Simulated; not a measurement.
Run report: CHClFNOSi, geometry relaxation

System: CHClFNOSi.
Method: HF/6-31G*, RHF.

The geometry comes from this level: PBE0-D4/def2-TZVP.

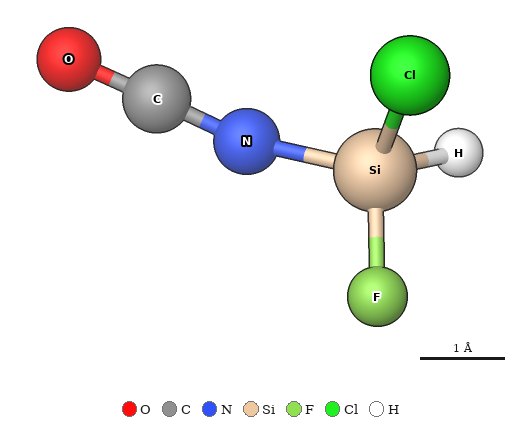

The starting structure (ball-and-stick view, seen at a tilt).

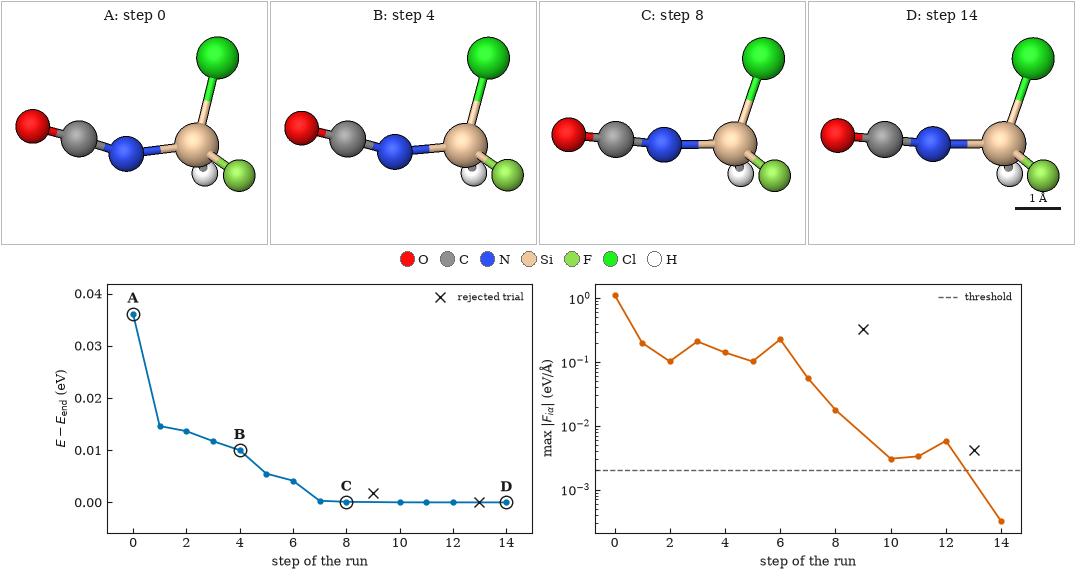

Frames of the relaxation (ball-and-stick view, seen at a tilt) above the curves, on which the letters mark them (the first geometry is step 0 here and step 1 in the log).

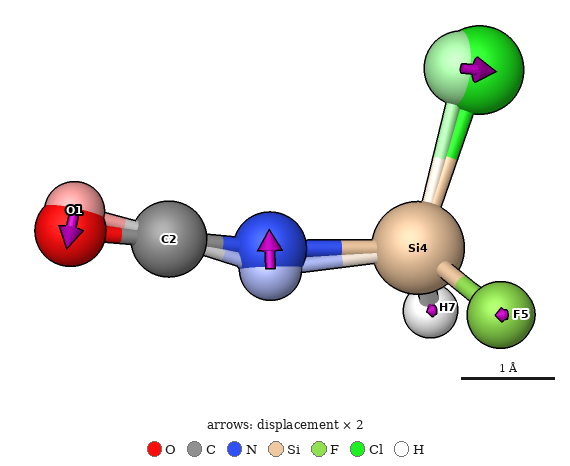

Start (faint) and end (solid) with the displacements as pink arrows, magnified 2 times (ball-and-stick view, seen at a tilt). The two geometries are laid on each other by the best rigid fit. N3 moves most after the best rigid fit: 0.22 Å. Largest moves by element: N 0.22 Å, O 0.21 Å, Cl 0.21 Å, F 0.07 Å, H 0.06 Å, C 0.03 Å. Among the contacts that change: C2–N3 1.198 → 1.184 Å, Si4–H7 1.466 → 1.451 Å, O1–C2 1.159 → 1.147 Å, Si4–Cl6 2.029 → 2.037 Å. Among the angles that change: C2–N3–Si4 156.6° → 173.1°. The energy falls by 0.036 eV in 14 geometry steps. The largest force component goes from 1.1 to 0.00032 eV/Å. The line search rejected the trial steps at points 9, 13 (counted from 0) and went back. (Atoms are counted from 1 in the order of the input.)

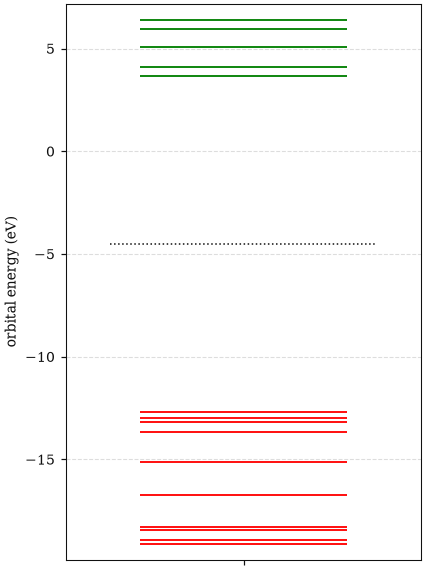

Orbital energies near the frontier; the dotted line parts filled from empty levels, and levels within 0.02 eV of each other stand side by side. Highest filled −12.71 eV, lowest empty 3.68 eV, 16.39 eV apart.

These pictures come from the run below.

Input file:
```yaml
crystal:
  periodic: [false, false, false]
  atoms:
    - {symbol: O, position_ang: [0.815200, -2.357500, 1.658700]}
    - {symbol: C, position_ang: [0.512200, -1.559700, 0.874600]}
    - {symbol: "N", position_ang: [0.199300, -0.771000, 0.028300]}
    - {symbol: Si, position_ang: [-0.274200, 0.722000, -0.596700]}
    - {symbol: F, position_ang: [0.917700, 1.292700, -1.464400]}
    - {symbol: Cl, position_ang: [-0.652900, 2.033600, 0.904000]}
    - {symbol: H, position_ang: [-1.456100, 0.571700, -1.450200]}
basis:
  gaussian:
    orbitals: "6-31G*"
hamiltonian:
  xc: hf
relax:
  f_tol: 0.002
output: {orbitals: {seedname: orbitals}}
```

Run as:
```bash
dft run run.yaml --threads 1 --pin off --max-ram 3480MiB --events-out events.jsonl --progress --plain --runs-dir runs
```

What the program printed:
```
The last accepted step is kept in runs//last_step.txt (removed where the run ends without a failure and the disk answers)
Functional definition: HF
  name "HF"
  exchange = exact_x
  correlation = 0
984 factors; integrals over basis functions are off by at most 4.3e-4 eV
mean field evaluation 1: about -27637.0751 eV, gradient 4.2e1 eV
mean field evaluation 2: about -27637.1689 eV, gradient 4.2e1 eV
mean field evaluation 4: about -27640.5883 eV, gradient 3.6e0 eV
mean field evaluation 8: about -27640.6293 eV, gradient 3.4e-1 eV
mean field -27640.62970816 eV, -1015.7744062832 hartree, gradient 1.3e-5 eV, S^2 0.000000; 0 other end points of the search recorded, 0 dependent functions left out
the calculation of the forces begins
reference -27640.62970816 eV, -1015.7744062832 hartree; 31, 31 occupied and 69, 69 virtual orbitals, 984 factors
relax step   1: F+E_penalty+E_count = -27640.62970816 eV  Δ(F+E_penalty+E_count) = +0.000e0 eV  max|allowed force component| = 1.132e0 eV/Å  Δτ_max = 0.0000 Å  (39 SCF iters, accepted)
these checks for a lower state are left out or cut short: starts, cluster_reference, orbital_swaps, neighbouring_geometries, increment
984 factors; integrals over basis functions are off by at most 4.2e-4 eV
mean field evaluation 16: about -27640.6504 eV, gradient 5.8e-1 eV
mean field -27640.65123564 eV, -1015.7751974036 hartree, gradient 3.3e-5 eV, S^2 0.000000; 0 other end points of the search recorded, 0 dependent functions left out
[... from here on the field's lines of each further geometry are left out, up to the last ...]
relax step   2: F+E_penalty+E_count = -27640.65123564 eV  Δ(F+E_penalty+E_count) = -2.153e-2 eV  max|allowed force component| = 2.001e-1 eV/Å  Δτ_max = 0.0167 Å  (36 SCF iters, accepted)
relax step   3: F+E_penalty+E_count = -27640.65219896 eV  Δ(F+E_penalty+E_count) = -9.633e-4 eV  max|allowed force component| = 1.025e-1 eV/Å  Δτ_max = 0.0040 Å  (30 SCF iters, accepted)
relax step   4: F+E_penalty+E_count = -27640.65411996 eV  Δ(F+E_penalty+E_count) = -1.921e-3 eV  max|allowed force component| = 2.105e-1 eV/Å  Δτ_max = 0.0163 Å  (36 SCF iters, accepted)
relax step   5: F+E_penalty+E_count = -27640.65584206 eV  Δ(F+E_penalty+E_count) = -1.722e-3 eV  max|allowed force component| = 1.411e-1 eV/Å  Δτ_max = 0.0233 Å  (36 SCF iters, accepted)
relax step   6: F+E_penalty+E_count = -27640.66033741 eV  Δ(F+E_penalty+E_count) = -4.495e-3 eV  max|allowed force component| = 1.021e-1 eV/Å  Δτ_max = 0.0437 Å  (35 SCF iters, accepted)
relax step   7: F+E_penalty+E_count = -27640.66168085 eV  Δ(F+E_penalty+E_count) = -1.343e-3 eV  max|allowed force component| = 2.268e-1 eV/Å  Δτ_max = 0.0266 Å  (35 SCF iters, accepted)
relax step   8: F+E_penalty+E_count = -27640.66553300 eV  Δ(F+E_penalty+E_count) = -3.852e-3 eV  max|allowed force component| = 5.600e-2 eV/Å  Δτ_max = 0.0871 Å  (36 SCF iters, accepted)
relax step   9: F+E_penalty+E_count = -27640.66574239 eV  Δ(F+E_penalty+E_count) = -2.094e-4 eV  max|allowed force component| = 1.781e-2 eV/Å  Δτ_max = 0.0090 Å  (36 SCF iters, accepted)
relax step  10: F+E_penalty+E_count = -27640.66413063 eV  Δ(F+E_penalty+E_count) = +1.612e-3 eV  max|allowed force component| = 3.238e-1 eV/Å  Δτ_max = 0.0458 Å  (35 SCF iters, rejected (line search))
relax step  11: F+E_penalty+E_count = -27640.66583567 eV  Δ(F+E_penalty+E_count) = -9.327e-5 eV  max|allowed force component| = 3.052e-3 eV/Å  Δτ_max = 0.0111 Å  (36 SCF iters, accepted)
relax step  12: F+E_penalty+E_count = -27640.66584573 eV  Δ(F+E_penalty+E_count) = -1.007e-5 eV  max|allowed force component| = 3.323e-3 eV/Å  Δτ_max = 0.0037 Å  (28 SCF iters, accepted)
relax step  13: F+E_penalty+E_count = -27640.66584680 eV  Δ(F+E_penalty+E_count) = -1.072e-6 eV  max|allowed force component| = 5.811e-3 eV/Å  Δτ_max = 0.0036 Å  (28 SCF iters, accepted)
relax step  14: F+E_penalty+E_count = -27640.66584673 eV  Δ(F+E_penalty+E_count) = +7.092e-8 eV  max|allowed force component| = 4.183e-3 eV/Å  Δτ_max = 0.0011 Å  (28 SCF iters, rejected (line search))
the calculation of the forces begins
reference -27640.66584853 eV, -1015.7757344171 hartree; 31, 31 occupied and 69, 69 virtual orbitals, 984 factors
relax step  15: F+E_penalty+E_count = -27640.66584853 eV  Δ(F+E_penalty+E_count) = -1.721e-6 eV  max|allowed force component| = 3.195e-4 eV/Å  Δτ_max = 0.0004 Å  (24 SCF iters, accepted)
984 factors; integrals over basis functions are off by at most 4.1e-4 eV
mean field -27640.66584853 eV, -1015.7757344171 hartree, gradient 4.4e-5 eV, S^2 0.000000; 1 other end points of the search recorded, 0 dependent functions left out
the calculation of the forces begins
reference -27640.66584853 eV, -1015.7757344171 hartree; 31, 31 occupied and 69, 69 virtual orbitals, 984 factors
Total energy: -27640.66584853 eV, -1015.7757344171 hartree
Atom 0 at     0.871333    -2.492056     1.497020 Å, force     0.000089    -0.000193     0.000188 eV/Å
Atom 1 at     0.522075    -1.593917     0.875258 Å, force    -0.000132     0.000319    -0.000255 eV/Å
Atom 2 at     0.151206    -0.678104     0.222722 Å, force    -0.000021     0.000085    -0.000066 eV/Å
Atom 3 at    -0.283838     0.740992    -0.569664 Å, force     0.000074    -0.000096    -0.000053 eV/Å
Atom 4 at     0.941459     1.232714    -1.431367 Å, force    -0.000084    -0.000065     0.000101 eV/Å
Atom 5 at    -0.709822     2.194668     0.792838 Å, force     0.000015    -0.000045     0.000010 eV/Å
Atom 6 at    -1.431212     0.527503    -1.432507 Å, force     0.000058    -0.000005     0.000074 eV/Å
Dipole moment:    -0.235453    -0.074416    -0.210942 e Å
```

Trajectory as extended XYZ (Å, eV, eV/Å), 15 frames, from step=1 to step=15:
```
7
Properties=species:S:1:pos:R:3:forces:R:3 step=1 energy=-27640.62971
O     0.8152   -2.3575    1.6587   -0.4321   1.1322  -1.0942
C     0.5122   -1.5597    0.8746    0.1489  -0.4076   0.1994
N     0.1993   -0.7710    0.0283    0.3050  -0.7871   0.9968
Si   -0.2742    0.7220   -0.5967   -0.0919  -0.1044  -0.5855
F     0.9177    1.2927   -1.4644   -0.1303  -0.0312   0.1363
Cl   -0.6529    2.0336    0.9040   -0.0338   0.1403   0.1355
H    -1.4561    0.5717   -1.4502    0.2342   0.0577   0.2118
7
Properties=species:S:1:pos:R:3:forces:R:3 step=2 energy=-27640.65124
O     0.8118   -2.3457    1.6474    0.0188  -0.0418   0.0723
C     0.5119   -1.5582    0.8721    0.0458  -0.1281  -0.0390
N     0.2010   -0.7769    0.0335   -0.0855   0.2001   0.0215
Si   -0.2746    0.7133   -0.6007    0.0624   0.0058  -0.1603
F     0.9186    1.2894   -1.4594   -0.0846  -0.0332   0.0663
Cl   -0.6557    2.0374    0.9031   -0.0013  -0.0047  -0.0025
H    -1.4518    0.5724   -1.4417    0.0443   0.0018   0.0417
7
Properties=species:S:1:pos:R:3:forces:R:3 step=3 energy=-27640.65220
O     0.8130   -2.3487    1.6460    0.0047  -0.0084   0.0338
C     0.5120   -1.5593    0.8726    0.0235  -0.0650  -0.0924
N     0.1996   -0.7746    0.0363   -0.0445   0.0983   0.1025
Si   -0.2745    0.7142   -0.6021    0.0651  -0.0085  -0.0766
F     0.9184    1.2891   -1.4594   -0.0470  -0.0170   0.0343
Cl   -0.6569    2.0388    0.9009   -0.0017   0.0046  -0.0008
H    -1.4505    0.5723   -1.4401   -0.0002  -0.0041  -0.0008
7
Properties=species:S:1:pos:R:3:forces:R:3 step=4 energy=-27640.65412
O     0.8181   -2.3616    1.6374   -0.0128   0.0275  -0.0192
C     0.5129   -1.5638    0.8735   -0.0138   0.0480  -0.1609
N     0.1948   -0.7667    0.0496    0.0210  -0.0493   0.2105
Si   -0.2743    0.7174   -0.6021    0.0081  -0.0444   0.0677
F     0.9181    1.2864   -1.4583    0.0528   0.0247  -0.0361
Cl   -0.6616    2.0513    0.8924    0.0026   0.0003  -0.0116
H    -1.4469    0.5688   -1.4382   -0.0578  -0.0068  -0.0503
7
Properties=species:S:1:pos:R:3:forces:R:3 step=5 energy=-27640.65584
O     0.8289   -2.3772    1.6265    0.0199  -0.0384   0.0340
C     0.5167   -1.5697    0.8764   -0.0358   0.0651  -0.1411
N     0.1891   -0.7598    0.0710   -0.0390   0.0208   0.0799
Si   -0.2805    0.7150   -0.6013    0.0473   0.0140   0.0999
F     0.9178    1.2835   -1.4491    0.0733  -0.0107  -0.0853
Cl   -0.6617    2.0664    0.8779   -0.0408   0.0028   0.0228
H    -1.4491    0.5736   -1.4472   -0.0249  -0.0536  -0.0102
7
Properties=species:S:1:pos:R:3:forces:R:3 step=6 energy=-27640.66034
O     0.8327   -2.4072    1.5974    0.0148  -0.0481   0.0350
C     0.5166   -1.5746    0.8764    0.0393  -0.0770   0.0209
N     0.1865   -0.7356    0.1073   -0.0578   0.1021  -0.0389
Si   -0.2789    0.7238   -0.5925   -0.0194  -0.0039  -0.0335
F     0.9200    1.2756   -1.4518    0.0582  -0.0012  -0.0427
Cl   -0.6726    2.0957    0.8603   -0.0359   0.0412   0.0385
H    -1.4431    0.5541   -1.4428    0.0007  -0.0130   0.0206
7
Properties=species:S:1:pos:R:3:forces:R:3 step=7 energy=-27640.66168
O     0.8365   -2.4248    1.5778    0.0648  -0.1827   0.1429
C     0.5174   -1.5786    0.8761    0.0390  -0.0671   0.0303
N     0.1836   -0.7231    0.1303   -0.1006   0.2268  -0.1545
Si   -0.2792    0.7273   -0.5879   -0.0071  -0.0008  -0.0243
F     0.9223    1.2702   -1.4498    0.0513  -0.0045  -0.0360
Cl   -0.6795    2.1157    0.8471   -0.0328   0.0358   0.0341
H    -1.4399    0.5450   -1.4392   -0.0146  -0.0074   0.0075
7
Properties=species:S:1:pos:R:3:forces:R:3 step=8 energy=-27640.66553
O     0.8577   -2.4824    1.5161   -0.0162   0.0542  -0.0157
C     0.5212   -1.5900    0.8785    0.0168  -0.0560  -0.0129
N     0.1656   -0.6839    0.2038    0.0097  -0.0077   0.0172
Si   -0.2809    0.7391   -0.5753   -0.0096  -0.0015  -0.0101
F     0.9346    1.2465   -1.4418   -0.0023  -0.0137   0.0094
Cl   -0.7037    2.1756    0.8055   -0.0078   0.0228   0.0057
H    -1.4333    0.5269   -1.4325    0.0095   0.0019   0.0064
7
Properties=species:S:1:pos:R:3:forces:R:3 step=9 energy=-27640.66574
O     0.8625   -2.4845    1.5109    0.0013   0.0021  -0.0157
C     0.5220   -1.5927    0.8752   -0.0036   0.0043   0.0178
N     0.1606   -0.6830    0.2087    0.0003  -0.0039   0.0001
Si   -0.2827    0.7400   -0.5724    0.0071  -0.0126  -0.0156
F     0.9370    1.2407   -1.4368    0.0015  -0.0003   0.0026
Cl   -0.7058    2.1834    0.8014   -0.0052   0.0076   0.0047
H    -1.4324    0.5278   -1.4327   -0.0014   0.0029   0.0062
7
Properties=species:S:1:pos:R:3:forces:R:3 step=10 energy=-27640.66413 accepted=F
O     0.8765   -2.5132    1.4780   -0.1211   0.3238  -0.2142
C     0.5241   -1.5989    0.8760   -0.0199   0.0265  -0.0071
N     0.1484   -0.6643    0.2474    0.1268  -0.3124   0.1932
Si   -0.2848    0.7451   -0.5655    0.0240  -0.0009   0.0139
F     0.9442    1.2269   -1.4294   -0.0341  -0.0112   0.0263
Cl   -0.7177    2.2156    0.7784    0.0106  -0.0271  -0.0235
H    -1.4294    0.5206   -1.4305    0.0138   0.0013   0.0114
7
Properties=species:S:1:pos:R:3:forces:R:3 step=11 energy=-27640.66584
O     0.8682   -2.4891    1.5025   -0.0008   0.0024  -0.0031
C     0.5220   -1.5933    0.8756    0.0014  -0.0022   0.0019
N     0.1547   -0.6802    0.2172   -0.0003   0.0020   0.0004
Si   -0.2833    0.7405   -0.5709   -0.0005  -0.0010   0.0004
F     0.9398    1.2359   -1.4336    0.0019  -0.0014   0.0004
Cl   -0.7084    2.1903    0.7959   -0.0005   0.0005   0.0001
H    -1.4317    0.5278   -1.4324   -0.0011  -0.0002  -0.0001
7
Properties=species:S:1:pos:R:3:forces:R:3 step=12 energy=-27640.66585
O     0.8699   -2.4906    1.4996    0.0004  -0.0008  -0.0003
C     0.5221   -1.5936    0.8754   -0.0007   0.0020  -0.0010
N     0.1529   -0.6791    0.2201    0.0000  -0.0014   0.0014
Si   -0.2836    0.7407   -0.5703    0.0033   0.0019  -0.0002
F     0.9408    1.2341   -1.4323   -0.0024  -0.0013   0.0013
Cl   -0.7092    2.1926    0.7943   -0.0001  -0.0003  -0.0005
H    -1.4316    0.5277   -1.4324   -0.0005  -0.0002  -0.0008
7
Properties=species:S:1:pos:R:3:forces:R:3 step=13 energy=-27640.66585
O     0.8713   -2.4923    1.4968   -0.0008   0.0016  -0.0003
C     0.5221   -1.5940    0.8753    0.0004   0.0001  -0.0014
N     0.1512   -0.6780    0.2229    0.0016  -0.0015   0.0032
Si   -0.2837    0.7411   -0.5694   -0.0001   0.0016  -0.0058
F     0.9413    1.2327   -1.4317   -0.0014  -0.0005   0.0042
Cl   -0.7101    2.1950    0.7928    0.0015  -0.0012  -0.0005
H    -1.4309    0.5274   -1.4324   -0.0012  -0.0001   0.0006
7
Properties=species:S:1:pos:R:3:forces:R:3 step=14 energy=-27640.66585 accepted=F
O     0.8719   -2.4925    1.4962   -0.0005   0.0010  -0.0006
C     0.5221   -1.5940    0.8752   -0.0003   0.0011  -0.0005
N     0.1505   -0.6777    0.2237    0.0004  -0.0035   0.0004
Si   -0.2841    0.7410   -0.5696    0.0042   0.0033   0.0014
F     0.9417    1.2324   -1.4308   -0.0018  -0.0019  -0.0008
Cl   -0.7097    2.1953    0.7923   -0.0019  -0.0001   0.0001
H    -1.4312    0.5273   -1.4327   -0.0001   0.0001   0.0002
7
Properties=species:S:1:pos:R:3:forces:R:3 step=15 energy=-27640.66585
O     0.8713   -2.4921    1.4970    0.0001  -0.0002   0.0002
C     0.5221   -1.5939    0.8753   -0.0001   0.0003  -0.0003
N     0.1512   -0.6781    0.2227    0.0000   0.0001  -0.0001
Si   -0.2838    0.7410   -0.5697    0.0001  -0.0001  -0.0001
F     0.9415    1.2327   -1.4314   -0.0001  -0.0001   0.0001
Cl   -0.7098    2.1947    0.7928    0.0000   0.0000   0.0000
H    -1.4312    0.5275   -1.4325    0.0001   0.0000   0.0001
```

Key numbers:

- outcome: converged
- total energy: −1015.775734 hartree
- basis functions: 100
- largest force: 0.000 eV/Å
- SCF solution under orbital rotations: stable
- HOMO: −12.71 eV
- LUMO: 3.68 eV
- dipole moment: 1.56 D
- hardware: 1 thread of Arm Neoverse V2, 112 GiB of memory available, shared host
- wall time: 59 s
- peak memory: 0.2 GiB
